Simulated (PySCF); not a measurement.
## Run report: C$_{2}$H$_{9}$GeOP, geometry relaxation

System: C$_{2}$H$_{9}$GeOP.
Method: PBE0-D3(BJ)/def2-SVP geometry optimisation, gas phase (PySCF 2.14.0).

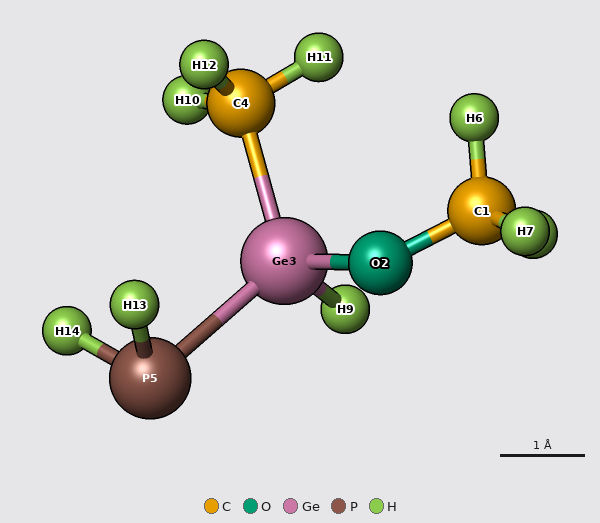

**Figure 1.** The structure as given in the input (ball-and-stick view, seen at a tilt; atoms are numbered from 1 in the order of the input). Sticks mark near contacts. Bond lengths as drawn: C–Ge 2.02 Å, C–H 1.07 to 1.12 Å, C–O 1.37 Å, Ge–H 1.56 Å, Ge–O 1.77 Å, Ge–P 2.32 Å and H–P 1.39 Å.

**The input**
```
{"job": {"xc": "PBE0", "basis": "def2-SVP", "d3": "d3bj", "grid": 1, "shake": 0.01, "kind": "geom"}, "charge": 0, "multiplicity": 1}
C     -2.177840    -0.369260    -0.166190
O     -0.941320    -0.949740    -0.028120
Ge     0.381840    -0.295020     0.949490
C      0.872530     1.555250     0.305570
P      1.926730    -2.002760     0.671870
H     -2.133190     0.616970    -0.699360
H     -2.805590    -1.027850    -0.757790
H     -2.662790    -0.170770     0.792490
H     -0.152000    -0.156500     2.409540
H      1.624160     1.992320     0.920900
H     -0.047070     2.186800     0.379670
H      1.176160     1.520330    -0.719320
H      1.934200    -1.764250    -0.697420
H      2.997010    -1.150590     0.910940
```

The first line tells a small driver script what to run in PySCF; the rest is the geometry in Å.

Launched with:
```bash
OMP_NUM_THREADS=1 python <driver script> task.json out
```

**The program's output**
```
step   0  E = -2574.17023345  max force = 0.039141
step   1  E = -2574.17620320  max force = 0.005272
step   2  E = -2574.17653870  max force = 0.001506
step   3  E = -2574.17659280  max force = 0.000627
step   4  E = -2574.17663653  max force = 0.001180
step   5  E = -2574.17666634  max force = 0.001407
step   6  E = -2574.17669482  max force = 0.000893
step   7  E = -2574.17672016  max force = 0.000486
step   8  E = -2574.17673935  max force = 0.000779
step   9  E = -2574.17674844  max force = 0.000804
step  10  E = -2574.17675433  max force = 0.000409
optimisation converged
```

**Trajectory as extended XYZ (Å, eV, eV/Å), 11 frames, from step=0 to step=10**
```
14
Properties=species:S:1:pos:R:3:forces:R:3 step=0 energy=-70046.73990
C    -2.1778   -0.3693   -0.1662    0.0845   1.1325  -0.3438
O    -0.9413   -0.9497   -0.0281    0.5074  -0.5684  -0.2674
Ge    0.3818   -0.2950    0.9495    0.2216   0.9820   0.1853
C     0.8725    1.5553    0.3056   -2.0127  -1.0351   0.5351
P     1.9267   -2.0028    0.6719   -0.7683  -0.5125   0.7645
H    -2.1332    0.6170   -0.6994   -0.0483  -0.3316   0.1058
H    -2.8056   -1.0278   -0.7578   -0.4462  -0.3220  -0.2497
H    -2.6628   -0.1708    0.7925   -0.3461  -0.0203   0.4606
H    -0.1520   -0.1565    2.4095    0.1378  -0.0760  -0.1040
H     1.6242    1.9923    0.9209    0.9627   0.4364   0.6936
H    -0.0471    2.1868    0.3797    0.4341  -0.3141  -0.0297
H     1.1762    1.5203   -0.7193    0.4087  -0.0187  -1.0077
H     1.9342   -1.7643   -0.6974    0.0594   0.1140  -0.8985
H     2.9970   -1.1506    0.9109    0.8053   0.5338   0.1560
14
Properties=species:S:1:pos:R:3:forces:R:3 step=1 energy=-70046.90235
C    -2.2111   -0.3222   -0.1660    0.0597  -0.1389  -0.0032
O    -0.9792   -0.9762   -0.0637    0.1389   0.0751   0.1485
Ge    0.3416   -0.3056    0.9606   -0.2048  -0.1373  -0.2711
C     0.8436    1.4433    0.2829    0.2249   0.2609  -0.0728
P     1.9903   -1.9188    0.7265    0.0950   0.0754  -0.0821
H    -2.1339    0.6575   -0.6732   -0.0002   0.0629  -0.0371
H    -2.8916   -0.9533   -0.7659    0.0396   0.0685   0.0548
H    -2.6940   -0.1508    0.8168    0.0046  -0.0185   0.0072
H    -0.1799   -0.2008    2.4080   -0.0211  -0.0082   0.1005
H     1.6396    1.8852    0.9114   -0.1078  -0.1078  -0.1416
H    -0.0145    2.1284    0.3016   -0.0991   0.0425   0.0331
H     1.2006    1.3774   -0.7598    0.0006  -0.0580   0.1700
H     2.0258   -1.6874   -0.6898    0.0338  -0.0355   0.1187
H     3.0614   -0.9913    0.9832   -0.1643  -0.0811  -0.0249
14
Properties=species:S:1:pos:R:3:forces:R:3 step=2 energy=-70046.91148
C    -2.2030   -0.3243   -0.1626    0.0049  -0.0095   0.0114
O    -0.9717   -0.9772   -0.0758    0.0183   0.0041   0.0075
Ge    0.3359   -0.3055    0.9461   -0.0209   0.0142  -0.0670
C     0.8419    1.4552    0.2748   -0.0261   0.0774   0.0139
P     1.9817   -1.9245    0.7300   -0.0071   0.0173   0.0124
H    -2.1306    0.6659   -0.6551   -0.0020  -0.0029  -0.0001
H    -2.8880   -0.9430   -0.7651   -0.0020   0.0092  -0.0016
H    -2.6780   -0.1710    0.8271   -0.0056   0.0007   0.0008
H    -0.1933   -0.2070    2.3988    0.0164  -0.0028  -0.0036
H     1.6359    1.8887    0.9021   -0.0029  -0.0289  -0.0181
H    -0.0198    2.1412    0.2928    0.0113  -0.0304   0.0095
H     1.2070    1.3807   -0.7599    0.0071  -0.0322   0.0150
H     2.0484   -1.7032   -0.6814    0.0155  -0.0067   0.0117
H     3.0324   -0.9903    1.0008   -0.0069  -0.0096   0.0081
14
Properties=species:S:1:pos:R:3:forces:R:3 step=3 energy=-70046.91295
C    -2.2058   -0.3252   -0.1619   -0.0088   0.0137   0.0150
O    -0.9715   -0.9737   -0.0884   -0.0133  -0.0082  -0.0236
Ge    0.3332   -0.3023    0.9337    0.0174   0.0044   0.0004
C     0.8426    1.4587    0.2690   -0.0323   0.0117   0.0024
P     1.9792   -1.9235    0.7388   -0.0260  -0.0008   0.0194
H    -2.1395    0.6725   -0.6401   -0.0006  -0.0055   0.0020
H    -2.8914   -0.9362   -0.7709   -0.0019  -0.0074  -0.0096
H    -2.6783   -0.1882    0.8315    0.0000  -0.0004  -0.0021
H    -0.1984   -0.2054    2.3856    0.0082  -0.0010   0.0009
H     1.6369    1.8856    0.8982    0.0172  -0.0011   0.0093
H    -0.0186    2.1442    0.2863    0.0109  -0.0099  -0.0025
H     1.2124    1.3782   -0.7627    0.0027  -0.0029  -0.0176
H     2.0721   -1.7080   -0.6709    0.0111  -0.0004  -0.0095
H     3.0260   -0.9912    1.0243    0.0154   0.0078   0.0157
14
Properties=species:S:1:pos:R:3:forces:R:3 step=4 energy=-70046.91414
C    -2.2135   -0.3281   -0.1628   -0.0202   0.0107   0.0119
O    -0.9725   -0.9662   -0.1104   -0.0126  -0.0016  -0.0284
Ge    0.3288   -0.2969    0.9165    0.0281   0.0064   0.0421
C     0.8476    1.4643    0.2581   -0.0137  -0.0607  -0.0078
P     1.9734   -1.9221    0.7562   -0.0217  -0.0101   0.0053
H    -2.1594    0.6827   -0.6144    0.0032  -0.0040   0.0013
H    -2.8953   -0.9290   -0.7859    0.0006  -0.0101  -0.0088
H    -2.6836   -0.2226    0.8356    0.0032  -0.0005  -0.0050
H    -0.2087   -0.2016    2.3667   -0.0007   0.0059  -0.0029
H     1.6427    1.8820    0.8916    0.0165   0.0167   0.0184
H    -0.0109    2.1519    0.2725    0.0031   0.0126  -0.0082
H     1.2234    1.3782   -0.7709   -0.0056   0.0186  -0.0249
H     2.1105   -1.7120   -0.6507    0.0061   0.0050  -0.0098
H     3.0163   -0.9950    1.0708    0.0137   0.0110   0.0166
14
Properties=species:S:1:pos:R:3:forces:R:3 step=5 energy=-70046.91495
C    -2.2220   -0.3327   -0.1661   -0.0153  -0.0009   0.0032
O    -0.9725   -0.9560   -0.1347   -0.0053   0.0067  -0.0160
Ge    0.3242   -0.2900    0.9011    0.0150  -0.0047   0.0512
C     0.8553    1.4677    0.2452    0.0096  -0.0724  -0.0150
P     1.9649   -1.9207    0.7768   -0.0063  -0.0141  -0.0112
H    -2.1820    0.6923   -0.5859    0.0027  -0.0007  -0.0004
H    -2.8963   -0.9231   -0.8075    0.0030  -0.0061  -0.0041
H    -2.6918   -0.2649    0.8356    0.0030  -0.0002  -0.0048
H    -0.2230   -0.1934    2.3476   -0.0079   0.0129  -0.0033
H     1.6509    1.8782    0.8832    0.0057   0.0215   0.0110
H     0.0012    2.1602    0.2550   -0.0009   0.0200  -0.0062
H     1.2362    1.3782   -0.7820   -0.0090   0.0224  -0.0157
H     2.1515   -1.7100   -0.6247    0.0017   0.0093  -0.0016
H     3.0024   -1.0004    1.1290    0.0040   0.0062   0.0130
14
Properties=species:S:1:pos:R:3:forces:R:3 step=6 energy=-70046.91573
C    -2.2315   -0.3404   -0.1728   -0.0007  -0.0134  -0.0074
O    -0.9709   -0.9427   -0.1616    0.0020   0.0132   0.0050
Ge    0.3185   -0.2812    0.8875   -0.0049  -0.0124   0.0368
C     0.8670    1.4697    0.2295    0.0261  -0.0459  -0.0144
P     1.9527   -1.9195    0.8015    0.0103  -0.0143  -0.0233
H    -2.2090    0.6998   -0.5543    0.0013   0.0021  -0.0020
H    -2.8934   -0.9191   -0.8376    0.0029  -0.0005   0.0014
H    -2.7033   -0.3183    0.8297    0.0009   0.0004  -0.0025
H    -0.2439   -0.1781    2.3277   -0.0113   0.0174  -0.0033
H     1.6628    1.8754    0.8714   -0.0057   0.0150  -0.0025
H     0.0192    2.1701    0.2327   -0.0053   0.0156  -0.0009
H     1.2520    1.3768   -0.7962   -0.0080   0.0115  -0.0008
H     2.1975   -1.6979   -0.5897   -0.0015   0.0120   0.0069
H     2.9811   -1.0089    1.2046   -0.0062  -0.0008   0.0068
14
Properties=species:S:1:pos:R:3:forces:R:3 step=7 energy=-70046.91642
C    -2.2378   -0.3493   -0.1814    0.0146  -0.0157  -0.0143
O    -0.9679   -0.9320   -0.1802    0.0043   0.0103   0.0204
Ge    0.3133   -0.2735    0.8815   -0.0177  -0.0148   0.0113
C     0.8780    1.4690    0.2166    0.0250   0.0027  -0.0078
P     1.9417   -1.9182    0.8214    0.0157  -0.0095  -0.0231
H    -2.2300    0.7015   -0.5336   -0.0008   0.0027  -0.0029
H    -2.8866   -0.9200   -0.8659    0.0009   0.0030   0.0050
H    -2.7144   -0.3627    0.8189   -0.0015   0.0007   0.0004
H    -0.2650   -0.1594    2.3145   -0.0085   0.0148  -0.0022
H     1.6741    1.8745    0.8590   -0.0104   0.0019  -0.0125
H     0.0360    2.1769    0.2134   -0.0058   0.0029   0.0031
H     1.2643    1.3716   -0.8084   -0.0037  -0.0045   0.0099
H     2.2342   -1.6748   -0.5572   -0.0017   0.0110   0.0108
H     2.9591   -1.0180    1.2741   -0.0103  -0.0056   0.0019
14
Properties=species:S:1:pos:R:3:forces:R:3 step=8 energy=-70046.91694
C    -2.2402   -0.3581   -0.1913    0.0204  -0.0074  -0.0137
O    -0.9640   -0.9266   -0.1885    0.0012  -0.0009   0.0222
Ge    0.3088   -0.2680    0.8828   -0.0158  -0.0079  -0.0115
C     0.8852    1.4666    0.2072    0.0093   0.0400   0.0013
P     1.9342   -1.9164    0.8349    0.0083  -0.0014  -0.0138
H    -2.2417    0.6974   -0.5293   -0.0015   0.0009  -0.0030
H    -2.8774   -0.9268   -0.8881   -0.0013   0.0027   0.0049
H    -2.7235   -0.3901    0.8052   -0.0029   0.0008   0.0022
H    -0.2836   -0.1406    2.3087   -0.0017   0.0062   0.0001
H     1.6824    1.8752    0.8465   -0.0075  -0.0094  -0.0135
H     0.0470    2.1797    0.1987   -0.0034  -0.0085   0.0034
H     1.2700    1.3621   -0.8175    0.0010  -0.0153   0.0115
H     2.2620   -1.6422   -0.5298    0.0012   0.0061   0.0089
H     2.9395   -1.0266    1.3330   -0.0075  -0.0060   0.0008
14
Properties=species:S:1:pos:R:3:forces:R:3 step=9 energy=-70046.91719
C    -2.2391   -0.3648   -0.2007    0.0135   0.0045  -0.0082
O    -0.9609   -0.9275   -0.1894   -0.0031  -0.0127   0.0134
Ge    0.3054   -0.2651    0.8865   -0.0044   0.0031  -0.0175
C     0.8865    1.4645    0.2016   -0.0078   0.0413   0.0063
P     1.9312   -1.9138    0.8432   -0.0024   0.0039  -0.0045
H    -2.2434    0.6905   -0.5399   -0.0009  -0.0014  -0.0025
H    -2.8698   -0.9368   -0.9005   -0.0020   0.0000   0.0025
H    -2.7283   -0.3977    0.7929   -0.0022   0.0011   0.0018
H    -0.2961   -0.1276    2.3077    0.0043  -0.0024   0.0020
H     1.6855    1.8765    0.8360   -0.0011  -0.0112  -0.0067
H     0.0496    2.1792    0.1897    0.0003  -0.0104   0.0007
H     1.2690    1.3517   -0.8231    0.0032  -0.0135   0.0054
H     2.2840   -1.6107   -0.5089    0.0046   0.0008   0.0042
H     2.9253   -1.0327    1.3773   -0.0020  -0.0031   0.0032
14
Properties=species:S:1:pos:R:3:forces:R:3 step=10 energy=-70046.91735
C    -2.2361   -0.3710   -0.2120    0.0010   0.0152  -0.0026
O    -0.9582   -0.9329   -0.1880   -0.0060  -0.0210   0.0027
Ge    0.3019   -0.2634    0.8898    0.0077   0.0133  -0.0142
C     0.8835    1.4630    0.1961   -0.0203   0.0188   0.0069
P     1.9305   -1.9097    0.8520   -0.0106   0.0062   0.0024
H    -2.2393    0.6808   -0.5619    0.0005  -0.0031  -0.0017
H    -2.8635   -0.9501   -0.9090   -0.0014  -0.0031  -0.0004
H    -2.7310   -0.3938    0.7792   -0.0004   0.0012   0.0004
H    -0.3063   -0.1183    2.3074    0.0084  -0.0090   0.0035
H     1.6848    1.8778    0.8251    0.0046  -0.0063   0.0026
H     0.0466    2.1775    0.1818    0.0034  -0.0054  -0.0025
H     1.2631    1.3410   -0.8284    0.0035  -0.0041  -0.0029
H     2.3124   -1.5772   -0.4850    0.0069  -0.0032  -0.0006
H     2.9104   -1.0381    1.4255    0.0027   0.0006   0.0062
```

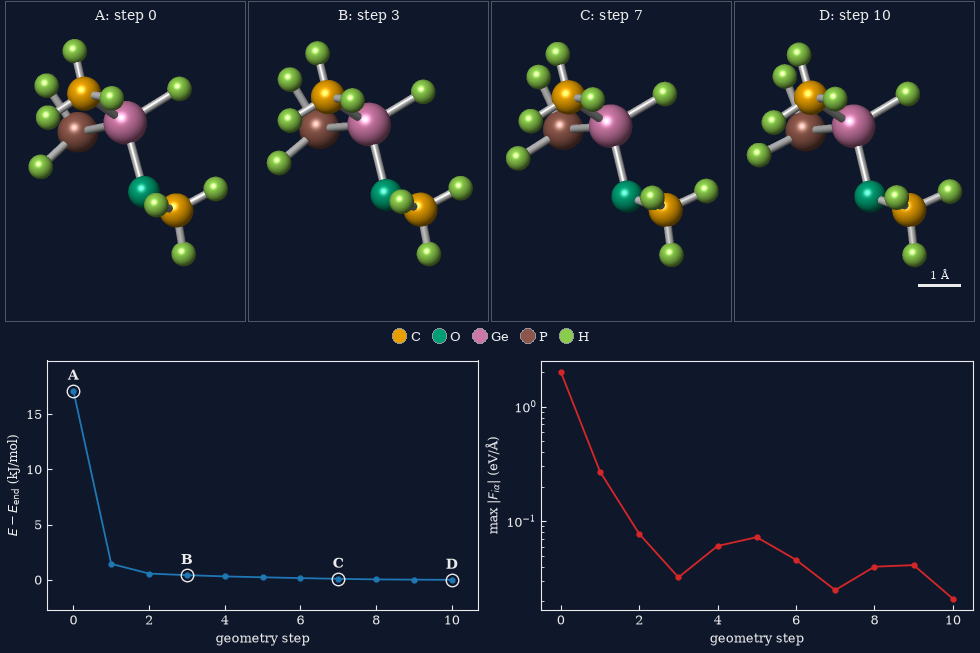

**Figure 2.** Frames of the relaxation (ball-and-stick view, seen at a tilt) above the curves, on which the letters mark them (steps are counted from 0).

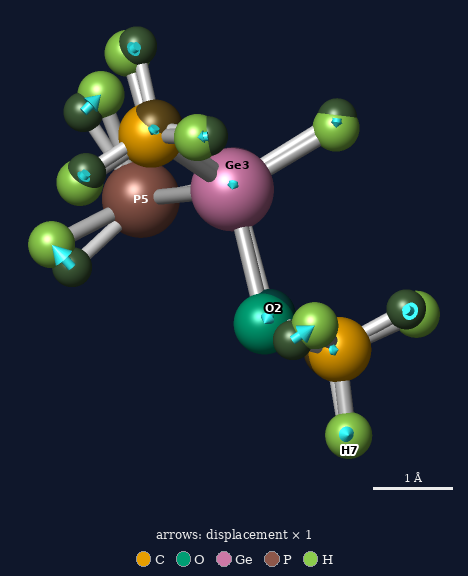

**Figure 3.** Start (faint) and end (solid) with the displacements as teal arrows, at true length (ball-and-stick view, seen at a tilt). The two geometries are laid on each other by the best rigid fit. After 10 geometry steps the energy has fallen by 17.1 kJ/mol. The largest force component goes from 2 to 0.021 eV/Å. H13 moves most after the best rigid fit: 0.39 Å. By element the largest moves are H 0.39 Å, O 0.17 Å, C 0.12 Å, Ge 0.10 Å, P 0.06 Å. Distances before and after: Ge3–C4 2.020 → 1.949 Å, P5–H13 1.390 → 1.430 Å, C4–H10 1.065 → 1.100 Å, C1–O2 1.373 → 1.396 Å. Among the angles that change: C1–O2–Ge3 124.9° → 120.3°, C4–Ge3–P5 118.3° → 114.5°, C4–Ge3–H9 107.5° → 111.1°. (Atoms are counted from 1 in the order of the input.)

**Results in brief**

- outcome: converged
- total energy: −2574.176754 hartree
- dipole moment: 2.31 D
- point group: C1
- hardware: 1 CPU thread, shared host
- wall time: 1.7 min
- peak memory: 0.59 GiB

Hardware: one thread of Arm Neoverse V1. The machine was shared with other jobs.
